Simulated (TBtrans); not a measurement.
# 17 atomic layers of InP(001), P-terminated, between Ag(100) leads: one junction, two ways to compute it

The conductance of 17 atomic layers of InP(001), P-terminated, between Ag(100) leads, counted for one cell of the surface net, at zero bias, for electrons of each energy, on one geometry (PBE, SIESTA), by DZP basis; SZP basis. SZ, SZP and DZP are atomic-orbital bases of growing size. To fit on one net, parts of the stack are strained in the plane by up to 1.5 %. Spin–orbit coupling is left out. Both spins are treated alike.

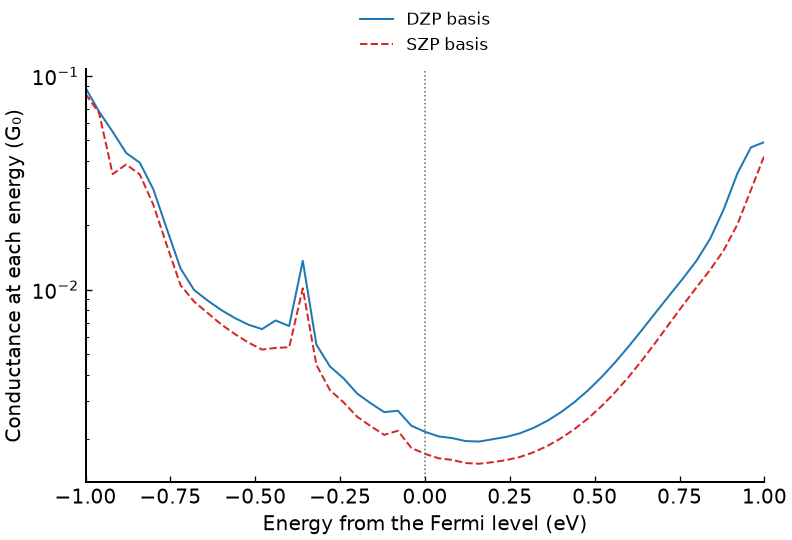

```
      run  conductance at the Fermi level (G₀ = 2e²/h)
DZP basis                                      0.00216
SZP basis                                      0.00170
```

At the Fermi level the largest conductance, 0.00216 G₀ (DZP basis), is 1.3 times the smallest, 0.00170 G₀ (SZP basis). Elsewhere in the window they part by up to a factor of 1.7. PBE makes the gap of a semiconductor too small, which as a rule lets too much through.

Wall times in the study that this comes from, which may hold more runs than are used here (TBtrans, transmission, PBE, In8Ag26P9, 43 atoms, k-mesh 6×6×2, transverse mesh 12×12), all on 4 MPI ranks of Arm Neoverse V2, shared host:

| basis | wall time |
| --- | --- |
| DZP | 5.7 min |
| SZP | 1.8 min |

Each time is that of one step. Some steps read the files of earlier runs, which need not all be listed here.
